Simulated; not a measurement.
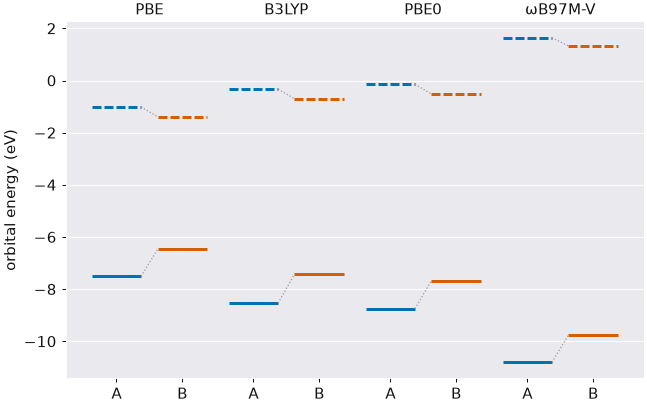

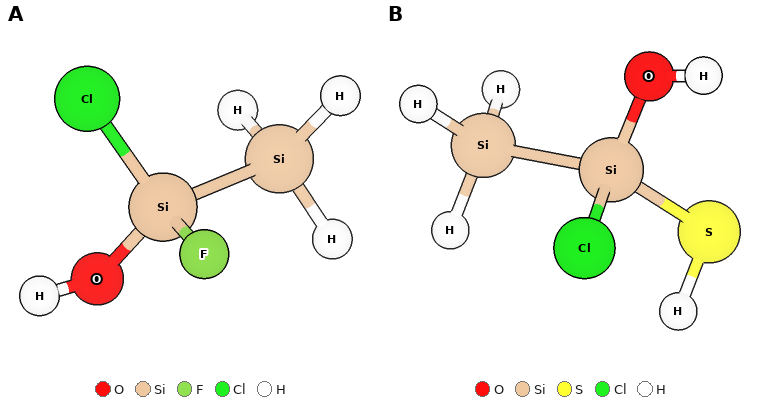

One change: A, Si₂H₄OClF (SMILES O[Si@@](F)([SiH3])Cl), becomes B, Si₂H₅SOCl (SMILES O[Si@@]([SiH3])(S)Cl). F on Si is replaced by SH. HOMO (solid) and LUMO (dashed) computed in def2-TZVPP at PBE0-D4/def2-TZVP geometries, both minima by their frequencies, gas phase. Empty levels above zero depend strongly on the basis.

### What does the change do to HOMO and LUMO?

PBE: the HOMO rises by 1.03 eV, the LUMO falls by 0.38 eV, and the separation goes from 6.49 to 5.09 eV. B3LYP: the HOMO rises by 1.10 eV, the LUMO falls by 0.37 eV, and the separation goes from 8.20 to 6.73 eV. PBE0: the HOMO rises by 1.08 eV, the LUMO falls by 0.37 eV, and the separation goes from 8.60 to 7.16 eV. ωB97M-V: the HOMO rises by 1.04 eV, the LUMO falls by 0.31 eV, and the separation goes from 12.45 to 11.09 eV.

### Do the functionals agree on the effect?

They agree on the direction for both levels; the HOMO shift lies between 1.03 and 1.10 eV and the LUMO shift between −0.38 and −0.31 eV, while the separations themselves differ by up to 6.0 eV between functionals.
